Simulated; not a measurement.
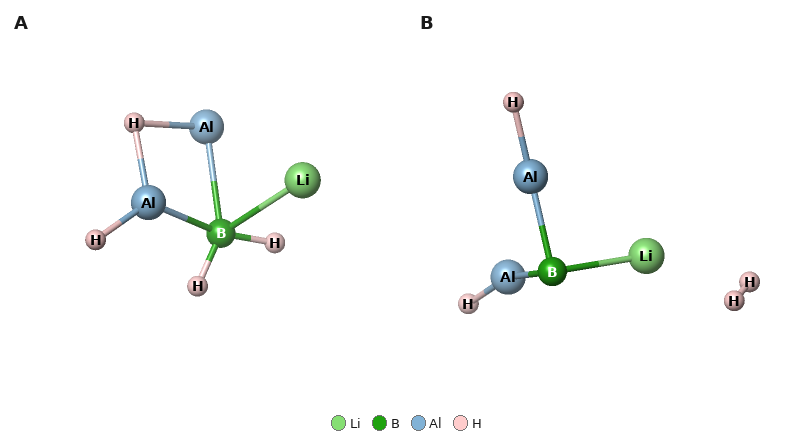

2 stationary structures of one formula. Geometries: PBE0-D4/def2-TZVP. Electronic energies: B3LYP-D4/def2-TZVPP, without zero-point energy. No frequency run is at hand to confirm each as a minimum. Each is one conformer, not always the lowest.

> Which is lowest in energy, and by how much?

A is lowest (C1); B lies 2.000 eV above it.

Give E(B) − E(A) in eV at these levels too: ωB97M-V/def2-TZVPP; r2SCAN-D4/def2-TZVPP; PBE-D4/def2-TZVPP; B3LYP-D4/def2-TZVPP; RHF-CCSD(T) (frozen core)/def2-TZVPP; PBE0-D4/def2-TZVPP; PBE0-D4/def2-TZVP.

```
                               level  E(B) − E(A) (eV)
                  ωB97M-V/def2-TZVPP            +2.193
                r2SCAN-D4/def2-TZVPP            +1.975
                   PBE-D4/def2-TZVPP            +1.993
                 B3LYP-D4/def2-TZVPP            +2.000
RHF-CCSD(T) (frozen core)/def2-TZVPP            +1.788
                  PBE0-D4/def2-TZVPP            +2.110
                   PBE0-D4/def2-TZVP            +2.121
```

Cost: 14 timed runs behind this (inputs of 8 atoms) took 2.6 s to 1.8 min of wall time each (median 4.6 s), on 2 threads of Intel Xeon Platinum 8259CL. The hosts were shared, so the times are rough. The program was a development build.
